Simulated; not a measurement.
## Geometry relaxation of Ga₄₆Cd₂O₇₂ (part 1 of 3)

System: Ga₄₆Cd₂O₇₂ (defect cell, 120 atoms in the cell).
Method: DFT, PBEsol, PAW, plane waves.

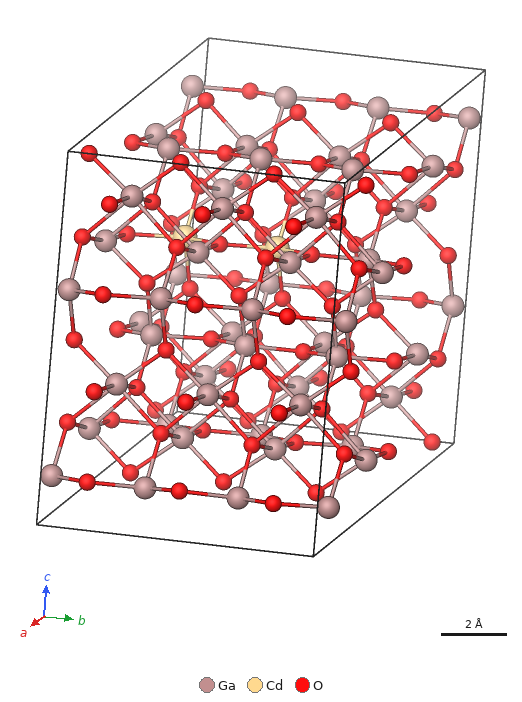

Figure 1. The starting structure (ball-and-stick view of the cell of the calculation, seen slightly off an axis). An atom can appear more than once, as a periodic image.

Input file:
```yaml
crystal:
  lattice:
    - [12.277475, 0.000000, 0.000875]
    - [0.000000, 9.141769, 0.000000]
    - [-2.757181, 0.000000, 11.289146]
  atoms:
    - { symbol: Ga, position: [0.408764, 0.162191, 0.101153] }
    - { symbol: Ga, position: [0.409562, 0.501688, 0.102944] }
    - { symbol: Ga, position: [0.410379, 0.830905, 0.102415] }
    - { symbol: Ga, position: [0.408044, 0.831891, 0.600346] }
    - { symbol: Ga, position: [0.160612, 0.164873, 0.157059] }
    - { symbol: Ga, position: [0.157402, 0.170579, 0.656477] }
    - { symbol: Ga, position: [0.159725, 0.499373, 0.156962] }
    - { symbol: Ga, position: [0.158327, 0.502807, 0.655309] }
    - { symbol: Ga, position: [0.158561, 0.836422, 0.158450] }
    - { symbol: Ga, position: [0.161310, 0.835700, 0.657241] }
    - { symbol: Ga, position: [0.089844, 0.997041, 0.395236] }
    - { symbol: Ga, position: [0.091544, 0.999374, 0.898679] }
    - { symbol: Ga, position: [0.091055, 0.332506, 0.399715] }
    - { symbol: Ga, position: [0.088172, 0.334826, 0.896061] }
    - { symbol: Ga, position: [0.090936, 0.664519, 0.394421] }
    - { symbol: Ga, position: [0.088723, 0.668789, 0.896680] }
    - { symbol: Ga, position: [0.914197, 0.998934, 0.105677] }
    - { symbol: Ga, position: [0.909068, 0.003163, 0.602175] }
    - { symbol: Ga, position: [0.909482, 0.334534, 0.099998] }
    - { symbol: Ga, position: [0.908657, 0.333893, 0.606397] }
    - { symbol: Ga, position: [0.909287, 0.670359, 0.101262] }
    - { symbol: Ga, position: [0.909280, 0.664576, 0.605105] }
    - { symbol: Ga, position: [0.659753, 0.000227, 0.154938] }
    - { symbol: Ga, position: [0.659636, 0.001809, 0.657316] }
    - { symbol: Ga, position: [0.659563, 0.336960, 0.158660] }
    - { symbol: Ga, position: [0.657204, 0.334695, 0.654281] }
    - { symbol: Ga, position: [0.656652, 0.669456, 0.156201] }
    - { symbol: Ga, position: [0.658995, 0.668383, 0.655851] }
    - { symbol: Ga, position: [0.341362, 0.002429, 0.342500] }
    - { symbol: Ga, position: [0.338062, 0.999712, 0.844611] }
    - { symbol: Ga, position: [0.340865, 0.333622, 0.342579] }
    - { symbol: Ga, position: [0.343218, 0.330298, 0.842632] }
    - { symbol: Ga, position: [0.340820, 0.666760, 0.343368] }
    - { symbol: Ga, position: [0.344057, 0.666184, 0.843036] }
    - { symbol: Ga, position: [0.591142, 0.163074, 0.398012] }
    - { symbol: Ga, position: [0.589934, 0.166489, 0.896727] }
    - { symbol: Ga, position: [0.590054, 0.501778, 0.398487] }
    - { symbol: Ga, position: [0.594642, 0.502095, 0.899441] }
    - { symbol: Ga, position: [0.591342, 0.832413, 0.397931] }
    - { symbol: Ga, position: [0.592133, 0.832990, 0.897912] }
    - { symbol: Ga, position: [0.842279, 0.170029, 0.343019] }
    - { symbol: Ga, position: [0.839623, 0.167213, 0.845332] }
    - { symbol: Ga, position: [0.841238, 0.498971, 0.342620] }
    - { symbol: Ga, position: [0.843136, 0.496229, 0.841522] }
    - { symbol: Ga, position: [0.841677, 0.834613, 0.344174] }
    - { symbol: Ga, position: [0.842987, 0.834280, 0.846700] }
    - { symbol: Cd, position: [0.412885, 0.168679, 0.605896] }
    - { symbol: Cd, position: [0.411582, 0.501474, 0.604451] }
    - { symbol: O, position: [0.332430, 0.164563, 0.444000] }
    - { symbol: O, position: [0.333859, 0.165841, 0.948059] }
    - { symbol: O, position: [0.335326, 0.500203, 0.446817] }
    - { symbol: O, position: [0.334214, 0.498413, 0.944238] }
    - { symbol: O, position: [0.332684, 0.835629, 0.444293] }
    - { symbol: O, position: [0.332920, 0.833159, 0.945180] }
    - { symbol: O, position: [0.324093, 0.163995, 0.218754] }
    - { symbol: O, position: [0.328497, 0.165350, 0.717638] }
    - { symbol: O, position: [0.326001, 0.499751, 0.215221] }
    - { symbol: O, position: [0.328258, 0.501750, 0.714772] }
    - { symbol: O, position: [0.325452, 0.830032, 0.217912] }
    - { symbol: O, position: [0.328645, 0.833376, 0.716988] }
    - { symbol: O, position: [0.005919, 0.169035, 0.372443] }
    - { symbol: O, position: [0.006190, 0.167523, 0.874067] }
    - { symbol: O, position: [0.003376, 0.498681, 0.371550] }
    - { symbol: O, position: [0.003201, 0.501768, 0.873898] }
    - { symbol: O, position: [0.999485, 0.834457, 0.369828] }
    - { symbol: O, position: [0.002850, 0.831492, 0.870065] }
    - { symbol: O, position: [0.164964, 0.999135, 0.053660] }
    - { symbol: O, position: [0.164054, 0.999655, 0.552828] }
    - { symbol: O, position: [0.162366, 0.332753, 0.053131] }
    - { symbol: O, position: [0.164546, 0.330541, 0.551641] }
    - { symbol: O, position: [0.163840, 0.670136, 0.052561] }
    - { symbol: O, position: [0.166280, 0.665703, 0.553948] }
    - { symbol: O, position: [0.836222, 0.002247, 0.446066] }
    - { symbol: O, position: [0.835758, 0.999093, 0.944295] }
    - { symbol: O, position: [0.834765, 0.333430, 0.446046] }
    - { symbol: O, position: [0.833514, 0.328414, 0.947120] }
    - { symbol: O, position: [0.834182, 0.667525, 0.443917] }
    - { symbol: O, position: [0.832720, 0.665479, 0.944965] }
    - { symbol: O, position: [0.174464, 0.998918, 0.279304] }
    - { symbol: O, position: [0.173133, 0.002272, 0.786054] }
    - { symbol: O, position: [0.174272, 0.336011, 0.282659] }
    - { symbol: O, position: [0.173654, 0.331900, 0.782053] }
    - { symbol: O, position: [0.174305, 0.666970, 0.283777] }
    - { symbol: O, position: [0.172421, 0.664449, 0.782053] }
    - { symbol: O, position: [0.827526, 0.999117, 0.222227] }
    - { symbol: O, position: [0.824830, 0.994772, 0.717083] }
    - { symbol: O, position: [0.824421, 0.335334, 0.219936] }
    - { symbol: O, position: [0.824118, 0.335589, 0.717874] }
    - { symbol: O, position: [0.825510, 0.665287, 0.217308] }
    - { symbol: O, position: [0.831639, 0.660397, 0.719505] }
    - { symbol: O, position: [0.497978, 0.001429, 0.129107] }
    - { symbol: O, position: [0.495739, 0.999517, 0.625816] }
    - { symbol: O, position: [0.499240, 0.331325, 0.129946] }
    - { symbol: O, position: [0.495745, 0.333398, 0.627006] }
    - { symbol: O, position: [0.496545, 0.665535, 0.124342] }
    - { symbol: O, position: [0.495306, 0.664974, 0.627507] }
    - { symbol: O, position: [0.504679, 0.999291, 0.373261] }
    - { symbol: O, position: [0.502922, 0.995253, 0.872349] }
    - { symbol: O, position: [0.501712, 0.335298, 0.375246] }
    - { symbol: O, position: [0.504452, 0.330888, 0.872680] }
    - { symbol: O, position: [0.501627, 0.668341, 0.369307] }
    - { symbol: O, position: [0.505024, 0.669289, 0.873063] }
    - { symbol: O, position: [0.667358, 0.164443, 0.052457] }
    - { symbol: O, position: [0.665663, 0.165408, 0.559782] }
    - { symbol: O, position: [0.668520, 0.500837, 0.057296] }
    - { symbol: O, position: [0.665924, 0.498801, 0.554612] }
    - { symbol: O, position: [0.665295, 0.833910, 0.055398] }
    - { symbol: O, position: [0.663182, 0.834298, 0.554639] }
    - { symbol: O, position: [0.672721, 0.164112, 0.282167] }
    - { symbol: O, position: [0.674927, 0.165282, 0.780138] }
    - { symbol: O, position: [0.673240, 0.503259, 0.280240] }
    - { symbol: O, position: [0.671933, 0.498960, 0.779176] }
    - { symbol: O, position: [0.674704, 0.833558, 0.282862] }
    - { symbol: O, position: [0.672561, 0.833749, 0.782316] }
    - { symbol: O, position: [0.995532, 0.166509, 0.126812] }
    - { symbol: O, position: [0.000042, 0.168317, 0.630328] }
    - { symbol: O, position: [0.996418, 0.499061, 0.131748] }
    - { symbol: O, position: [0.995767, 0.498850, 0.630331] }
    - { symbol: O, position: [0.995822, 0.838815, 0.126844] }
    - { symbol: O, position: [0.997922, 0.833811, 0.627986] }
  symmetry: { detect: false }
kpoints:
  mp_grid: { grid: [1, 1, 1], shift: [0.25, 0.25, 0.25] }
hamiltonian:
  xc: pbesol
scf:
  occupations: { method: fermi_dirac, width: 0.01 }
relax:
  f_tol: 0.03
  max_steps: 80
  escape_saddle: false
  adjacent_minimum: "off"
output:
  forces: true
  eigenvalues: true
  populations: true
```

Run on 1 × NVIDIA H100 80GB HBM3, 4 threads of AMD EPYC, 45 GiB of memory available, shared host.

Run as:
```bash
dft run in.yaml --threads 4 --pin off --max-ram 42750MiB --runs-dir r --events-out ev --progress --plain --backend cuda --devices 0, --max-vram 37GiB
```

The program's output:
```
Pseudopotentials: kind: paw
Functional definition: PBEsol
  exchange = pbesol_x
  correlation = pbesol_c
Crystal: 120 atoms, lattice volume = 1267.091 Å³
Basis set: ecut = 420 eV, 24771 PW (Γ), exchange–correlation on 180×128×160 points (8 copies of the dense FFT grid, shifted against one another)
Bands: 655, of which v1, the nominal top of the filled ones, is band 535 counted from 1 (534 counted from 0)
Symmetry: 1 space group operations
k-points: 1
Non-local potential: Ga, projectors of the file, l = 0: 2, l = 1: 2, l = 2: 3, l = 3: 1
Non-local potential: Cd, projectors of the file, l = 0: 3, l = 1: 2, l = 2: 2, l = 3: 1
Non-local potential: O, projectors of the file, l = 0: 2, l = 1: 2, l = 2: 1
PAW form: soft (Blöchl's): semilocal exchange-correlation on the pseudo side does not see the compensation charge
PAW frozen core: Ga, regenerated for the run's functional, and the local potential with it (the file was generated under x = pbe(κ = 0.804, μ = 0.2195149727645171), c = pbe(β = 0.06672455060314922))
PAW frozen core: Cd, regenerated for the run's functional, and the local potential with it (the file was generated under x = pbe(κ = 0.804, μ = 0.2195149727645171), c = pbe(β = 0.06672455060314922))
PAW frozen core: O, regenerated for the run's functional, and the local potential with it (the file was generated under x = pbe(κ = 0.804, μ = 0.2195149727645171), c = pbe(β = 0.06672455060314922))
PAW one-centre angular grid: Ga, 590 points (default); XC on 64 Gauss nodes
PAW one-centre angular grid: Cd, 590 points (default); XC on 64 Gauss nodes
PAW one-centre angular grid: O, 110 points (default); XC on 64 Gauss nodes
Initial density: superposition of atomic densities (neutral atoms: chi_scale 0, normalization atom), corrected by the library's trained network
Initial wavefunctions: pseudopotential atomic-orbital guess
Functional: x = pbesol(κ = 0.804, μ = 0.12345679012345678), c = pbesol(β = 0.046)
SCF iter   1: F=—  HF=-228969.169960 eV  |F-HF|=—  |Δ(HF+E_count)|=         —  Δρ=2.03e-2  dr2=5.76e0  ethr=1.77e-3  ⟨swp⟩=6.0  Hψ=2444  notcnv=0  defer=5
preconditioner: auto → Resta (q_TF=auto, 2.652 Å⁻¹)  ε∞=4.8  [insulator: Δε(μ)=0.167 eV  Ē_g=17.403 eV  σ=0.010 eV  W_gap=1.00  n_scr=394 (ndim 8)  ℏωp=33.9 eV  f_vac=0.015  D(μ)=0.09/eV (n_scr^D=0)  ε∞_Penn≈4.8]
SCF iter   2: F=—  HF=-228968.273043 eV  |F-HF|=—  |Δ(HF+E_count)|=   8.97e-1  Δρ=1.65e-2  dr2=3.51e0  ethr=5.38e-4  ⟨swp⟩=2.0  Hψ=1283  notcnv=0  defer=115
preconditioner: auto → LDOS  [insulator: Δε(μ)=0.090 eV  Ē_g=17.438 eV  σ=0.010 eV  W_gap=0.98  n_scr=394 (ndim 8)  ℏωp=33.9 eV  f_vac=0.014  D(μ)=4.30/eV (n_scr^D=8)  ε∞_Penn≈4.8  β→1.0]
SCF iter   3: F=—  HF=-228967.994492 eV  |F-HF|=—  |Δ(HF+E_count)|=   2.79e-1  Δρ=9.07e-3  dr2=1.22e0  ethr=3.28e-4  ⟨swp⟩=2.0  Hψ=1275  notcnv=0  defer=115
SCF iter   4: F=—  HF=-228967.913392 eV  |F-HF|=—  |Δ(HF+E_count)|=   8.11e-2  Δρ=4.95e-3  dr2=3.32e-1  ethr=1.14e-4  ⟨swp⟩=2.0  Hψ=761  notcnv=0  defer=115
SCF iter   5: F=—  HF=-228967.898696 eV  |F-HF|=—  |Δ(HF+E_count)|=   1.47e-2  Δρ=4.93e-3  dr2=2.72e-1  ethr=3.10e-5  ⟨swp⟩=2.0  Hψ=755  notcnv=0  defer=115
SCF iter   6: F=—  HF=-228967.888407 eV  |F-HF|=—  |Δ(HF+E_count)|=   1.03e-2  Δρ=2.70e-3  dr2=1.14e-1  ethr=2.55e-5  ⟨swp⟩=1.0  Hψ=540  notcnv=0  defer=115
SCF iter   7: F=—  HF=-228967.884615 eV  |F-HF|=—  |Δ(HF+E_count)|=   3.79e-3  Δρ=1.69e-3  dr2=5.96e-2  ethr=1.07e-5  ⟨swp⟩=2.0  Hψ=548  notcnv=0  defer=115
SCF iter   8: F=—  HF=-228967.882530 eV  |F-HF|=—  |Δ(HF+E_count)|=   2.09e-3  Δρ=1.20e-3  dr2=2.73e-2  ethr=5.57e-6  ⟨swp⟩=2.0  Hψ=1001  notcnv=0  defer=115
SCF iter   9: F=—  HF=-228967.884075 eV  |F-HF|=—  |Δ(HF+E_count)|=   1.55e-3  Δρ=8.87e-4  dr2=1.24e-2  ethr=2.55e-6  ⟨swp⟩=2.0  Hψ=544  notcnv=0  defer=115
SCF iter  10: F=—  HF=-228967.877016 eV  |F-HF|=—  |Δ(HF+E_count)|=   7.06e-3  Δρ=7.58e-4  dr2=9.62e-3  ethr=1.16e-6  ⟨swp⟩=1.0  Hψ=655  notcnv=0  defer=115
SCF iter  11: F=—  HF=-228967.876601 eV  |F-HF|=—  |Δ(HF+E_count)|=   4.15e-4  Δρ=6.72e-4  dr2=7.37e-3  ethr=8.99e-7  ⟨swp⟩=1.0  Hψ=540  notcnv=0  defer=115
SCF iter  12: F=—  HF=-228967.876048 eV  |F-HF|=—  |Δ(HF+E_count)|=   5.54e-4  Δρ=5.43e-4  dr2=4.62e-3  ethr=6.89e-7  ⟨swp⟩=2.0  Hψ=545  notcnv=0  defer=115
SCF iter  13: F=—  HF=-228967.875633 eV  |F-HF|=—  |Δ(HF+E_count)|=   4.15e-4  Δρ=3.78e-4  dr2=1.90e-3  ethr=4.31e-7  ⟨swp⟩=2.0  Hψ=765  notcnv=0  defer=115
SCF iter  14: F=—  HF=-228967.875459 eV  |F-HF|=—  |Δ(HF+E_count)|=   1.74e-4  Δρ=3.15e-4  dr2=1.28e-3  ethr=1.78e-7  ⟨swp⟩=2.0  Hψ=765  notcnv=0  defer=115
SCF iter  15: F=—  HF=-228967.875369 eV  |F-HF|=—  |Δ(HF+E_count)|=   8.92e-5  Δρ=2.71e-4  dr2=9.70e-4  ethr=1.20e-7  ⟨swp⟩=1.0  Hψ=540  notcnv=0  defer=115
SCF iter  16: F=—  HF=-228967.875294 eV  |F-HF|=—  |Δ(HF+E_count)|=   7.50e-5  Δρ=2.40e-4  dr2=7.35e-4  ethr=9.06e-8  ⟨swp⟩=2.0  Hψ=765  notcnv=0  defer=115
SCF iter  17: F=—  HF=-228967.875244 eV  |F-HF|=—  |Δ(HF+E_count)|=   5.05e-5  Δρ=2.07e-4  dr2=5.47e-4  ethr=6.87e-8  ⟨swp⟩=1.0  Hψ=754  notcnv=0  defer=115
SCF iter  18: F=—  HF=-228967.875211 eV  |F-HF|=—  |Δ(HF+E_count)|=   3.25e-5  Δρ=1.38e-4  dr2=2.89e-4  ethr=5.11e-8  ⟨swp⟩=2.0  Hψ=765  notcnv=0  defer=115
SCF iter  19: F=—  HF=-228967.875193 eV  |F-HF|=—  |Δ(HF+E_count)|=   1.79e-5  Δρ=1.09e-4  dr2=1.86e-4  ethr=2.70e-8  ⟨swp⟩=2.0  Hψ=765  notcnv=0  defer=115
SCF iter  20: F=—  HF=-228967.875181 eV  |F-HF|=—  |Δ(HF+E_count)|=   1.28e-5  Δρ=8.44e-5  dr2=1.16e-4  ethr=1.74e-8  ⟨swp⟩=2.0  Hψ=765  notcnv=0  defer=115
relax step   1: F+E_penalty+E_count = -228967.87515230 eV  Δ(F+E_penalty+E_count) = +0.000e0 eV  max|allowed force component| = 6.685e0 eV/Å  Δτ_max = 0.0000 Å  (24 SCF iters, dr2 threshold 2.25e-5 eV, accepted)
Initial density: handed on by an earlier stage of this run
Initial wavefunctions: those handed on with the density
preconditioner: auto → Resta (q_TF=auto, 2.652 Å⁻¹)  ε∞=4.8  [insulator: Δε(μ)=0.150 eV  Ē_g=17.463 eV  σ=0.010 eV  W_gap=1.00  n_scr=394 (ndim 8)  ℏωp=33.9 eV  f_vac=0.010  D(μ)=0.22/eV (n_scr^D=0)  ε∞_Penn≈4.8]
preconditioner: auto → LDOS  [insulator: Δε(μ)=0.024 eV  Ē_g=17.463 eV  σ=0.010 eV  W_gap=0.54  n_scr=394 (ndim 8)  ℏωp=33.9 eV  f_vac=0.010  D(μ)=73.55/eV (n_scr^D=726)  ε∞_Penn≈4.8  β→1.0]
relax step   2: F+E_penalty+E_count = -228972.67939235 eV  Δ(F+E_penalty+E_count) = -4.804e0 eV  max|allowed force component| = 3.286e0 eV/Å  Δτ_max = 0.1669 Å  (22 SCF iters, dr2 threshold 1.00e-4 eV, accepted)
preconditioner: auto → Resta (q_TF=auto, 2.652 Å⁻¹)  ε∞=4.8  [insulator: Δε(μ)=0.162 eV  Ē_g=17.459 eV  σ=0.010 eV  W_gap=1.00  n_scr=394 (ndim 8)  ℏωp=33.9 eV  f_vac=0.010  D(μ)=0.12/eV (n_scr^D=0)  ε∞_Penn≈4.8]
relax step   3: F+E_penalty+E_count = -228973.90204944 eV  Δ(F+E_penalty+E_count) = -1.223e0 eV  max|allowed force component| = 8.545e-1 eV/Å  Δτ_max = 0.1841 Å  (13 SCF iters, dr2 threshold 1.00e-4 eV, accepted)
preconditioner: auto → Resta (q_TF=auto, 2.652 Å⁻¹)  ε∞=4.8  [insulator: Δε(μ)=0.073 eV  Ē_g=17.438 eV  σ=0.010 eV  W_gap=0.95  n_scr=394 (ndim 8)  ℏωp=33.9 eV  f_vac=0.009  D(μ)=10.62/eV (n_scr^D=34)  ε∞_Penn≈4.8]
relax step   4: F+E_penalty+E_count = -228974.20813146 eV  Δ(F+E_penalty+E_count) = -3.061e-1 eV  max|allowed force component| = 3.676e-1 eV/Å  Δτ_max = 0.2000 Å  (8 SCF iters, dr2 threshold 4.94e-5 eV, accepted)
preconditioner: auto → Resta (q_TF=auto, 2.652 Å⁻¹)  ε∞=4.8  [insulator: Δε(μ)=0.057 eV  Ē_g=17.444 eV  σ=0.010 eV  W_gap=0.89  n_scr=394 (ndim 8)  ℏωp=33.9 eV  f_vac=0.010  D(μ)=21.86/eV (n_scr^D=120)  ε∞_Penn≈4.8]
```

Cost: the PBEsol relaxation behind this (120 atoms in its input) needed 15 s on one NVIDIA H100 GPU, with 4 threads of AMD EPYC 7R13. The machine was shared with other jobs. The program was a development build.
